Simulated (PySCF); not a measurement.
# Run report: C3H10N2Si, NMR shielding calculation

The run: NMR shielding calculation of C3H10N2Si. Method and program: GIAO PBE0/pcSseg-1 NMR shielding, non-relativistic, gas phase (PySCF 2.14.0).

The geometry comes from this level: GFN2-xTB, coordinate held. Figures and captions count atoms from 1; the log counts them from 0 in places.

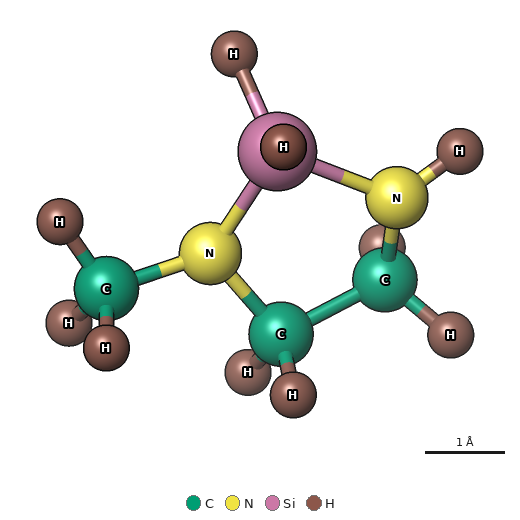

**Figure 1.** The structure (ball-and-stick view, seen at a tilt).

**Input**
```
{"job": {"kind": "nmr", "xc": "PBE0", "basis": "pcSseg-1", "every": 1, "pop": false}, "charge": 0, "multiplicity": 1}
C      1.994185    -0.162747     0.596120
N      0.586756    -0.002413     0.379800
C     -0.037538    -1.036242    -0.412077
C     -1.524718    -0.697163    -0.478853
N     -1.598092     0.747411    -0.532710
Si    -0.267521     1.485573     0.270232
H      2.354584     0.658117     1.211477
H      2.561754    -0.168731    -0.344647
H      2.191866    -1.106646     1.115018
H      0.124038    -2.015915     0.053318
H      0.389492    -1.067778    -1.426115
H     -2.037608    -1.097185     0.406977
H     -1.988273    -1.134488    -1.369644
H     -2.535163     1.111315    -0.503408
H      0.234109     2.531603    -0.628110
H     -0.429598     1.983621     1.641372
```

The first line tells a small driver script what to run in PySCF; the rest is the geometry in Å.

Machine: 1 CPU thread, shared host.

Launched with:
```bash
OMP_NUM_THREADS=1 python <driver script> task.json out
```

**Output**
```
coarse grid: 13208 points
cycle   1  E = -518.8371842594  dE =  7.424e-01  |g| = 4.654e-01  |ddm| = 3.539e+00
cycle   2  E = -518.7976478799  dE =  3.954e-02  |g| = 6.369e-01  |ddm| = 1.124e+00
cycle   3  E = -518.8873038662  dE = -8.966e-02  |g| = 5.378e-02  |ddm| = 6.894e-01
cycle   4  E = -518.8877837590  dE = -4.799e-04  |g| = 2.171e-02  |ddm| = 4.969e-02
cycle   5  E = -518.8878779438  dE = -9.418e-05  |g| = 6.072e-03  |ddm| = 1.793e-02
cycle   6  E = -518.8878845263  dE = -6.582e-06  |g| = 1.975e-03  |ddm| = 5.955e-03
final grid: 121256 points
cycle   7  E = -518.9192604498  dE = -2.454e-05  |g| = 8.334e-03  |ddm| = 2.320e-02
cycle   8  E = -518.9192490767  dE =  1.137e-05  |g| = 1.103e-02  |ddm| = 1.760e-02
cycle   9  E = -518.9192768135  dE = -2.774e-05  |g| = 8.844e-04  |ddm| = 1.012e-02
cycle  10  E = -518.9192769737  dE = -1.603e-07  |g| = 1.799e-04  |ddm| = 7.254e-04
cycle  11  E = -518.9192769804  dE = -6.703e-09  |g| = 3.215e-05  |ddm| = 1.660e-04
cycle  12  E = -518.9192769806  dE = -1.871e-10  |g| = 1.394e-05  |ddm| = 4.650e-05
```

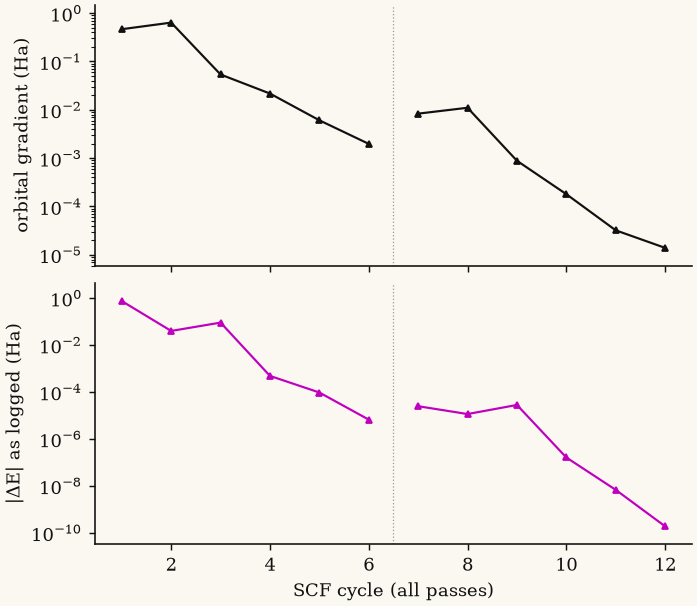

**Figure 2.** Convergence of the self-consistent field: orbital gradient and size of the energy change against the SCF cycle. The dotted line marks the change from a coarse to the final integration grid. The first 6 cycles use a coarse grid, the final grid takes over at cycle 7, and the field converges after 12 cycles in all.

```
converged SCF energy = -518.9192769806

GIAO shielding tensors (ppm)
atom      isotropic    diamagn.    paramagn.     s11        s22        s33       span
  0 C      150.885     242.210     -91.325    124.006    142.666    185.983     61.976
  1 N      244.485     328.499     -84.014    194.470    255.625    283.359     88.889
  2 C      130.853     245.055    -114.202    106.302    123.829    162.427     56.125
  3 C      138.381     244.449    -106.068    118.748    134.405    161.990     43.241
  4 N      244.982     322.760     -77.778    189.827    235.547    309.572    119.745
  5 Si     375.879     881.583    -505.704    342.924    359.436    425.278     82.354
  6 H       28.761      28.736       0.025     23.875     26.644     35.765     11.889
  7 H       29.143      28.522       0.621     24.336     26.851     36.242     11.906
  8 H       29.017      28.526       0.491     24.202     26.648     36.199     11.997
  9 H       28.875      30.374      -1.499     25.296     26.687     34.643      9.347
 10 H       28.699      30.645      -1.946     24.482     26.390     35.224     10.742
 11 H       28.196      30.004      -1.807     22.975     26.396     35.218     12.243
 12 H       28.246      28.697      -0.450     23.619     26.274     34.846     11.228
 13 H       31.884      31.418       0.465     22.644     28.499     44.507     21.863
 14 H       26.638      30.019      -3.381     23.143     24.121     32.649      9.506
 15 H       26.507      30.284      -3.777     23.048     23.860     32.613      9.565
```

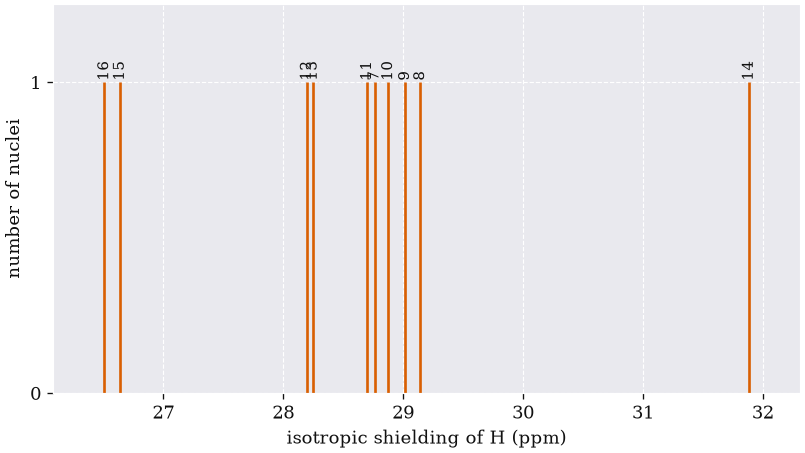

**Figure 3.** Isotropic shieldings of the hydrogen nuclei in this fixed geometry, labelled by atom number; shielding grows to the right, so chemical shift grows to the left. The least shielded is H16 (26.5 ppm), the most shielded H14 (31.9 ppm).

**Key numbers**

- outcome: converged
- total energy: −518.919277 hartree
- HOMO: −6.10 eV
- LUMO: 0.67 eV
- dipole moment: 0.74 D
- isotropic shielding, C: 130.9 to 150.9 ppm
- isotropic shielding, N: 244.5 to 245.0 ppm
- isotropic shielding, Si: 375.9 ppm
- isotropic shielding, H: 26.5 to 31.9 ppm
- wall time: 14 s
- peak memory: 0.79 GiB

Hardware used: one thread of Arm Neoverse V2. The machine was shared with other jobs.
